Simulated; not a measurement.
System: SnPb (slab).

The calculation's input:

```
crystal:
  lattice:
    - [4.536, 0.0, 0.0]
    - [-2.268, 3.9282912316, 0.0]
    - [0.0, 0.0, 28.0]
  atoms:
    - { symbol: Sn, position: [0.3333333333, 0.6666666667, 0.5243035714] }
    - { symbol: Pb, position: [0.6666666667, 0.3333333333, 0.4756964286] }
  periodic: [true, true, false]
basis:
  ecutwfc: 420
kpoints:
  mp_grid: { grid: [12, 12, 1] }
hamiltonian:
  xc: pbe
  dispersion: d3bj
scf:
  occupations: { method: gaussian, width: 0.1 }
output:
  forces: true
  stress: true
  eigenvalues: true
  write_density: true
  write_potential: true
  elf: true
  volumetric_format: npy
```

Launched as:

```sh
dft run input.yaml --threads 1 --pin off --max-ram 3072MiB --backend cpu --events-out ev --progress --plain --runs-dir out
```

Not relaxed (largest force 0.5 eV/Å).

All numbers below come from DFT PBE+D3(BJ), scalar-relativistic, plane waves, PAW.

What will maps of the valence pseudo-density and electron localisation function show?

Sn–Pb (2.95 Å): ρ is about 0.29 e/Å³ halfway; the ELF is about 0.45 at the midpoint.

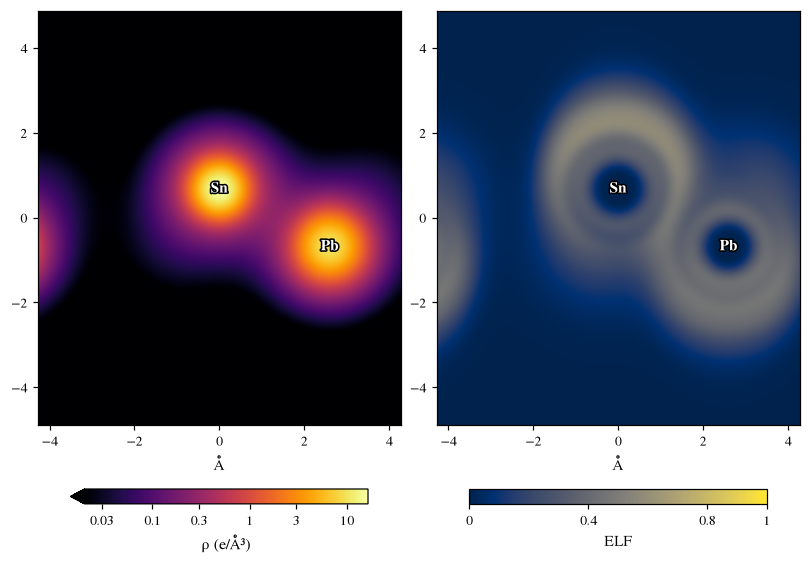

Computed valence pseudo-density and electron localisation function on the (110) plane of the calculation cell, a cut from vacuum to vacuum, in this order. 

The density is the valence pseudo-density of a PAW calculation; it isn't the true density close to the nuclei.

Run time: the PBE+D3(BJ) single point behind this (2 atoms in its input) took 44 s (wall time) on one thread of Intel Xeon Platinum 8488C (Sapphire Rapids), with a peak memory of 0.73 GiB. The host was shared, so the time is rough. The program was a development build.
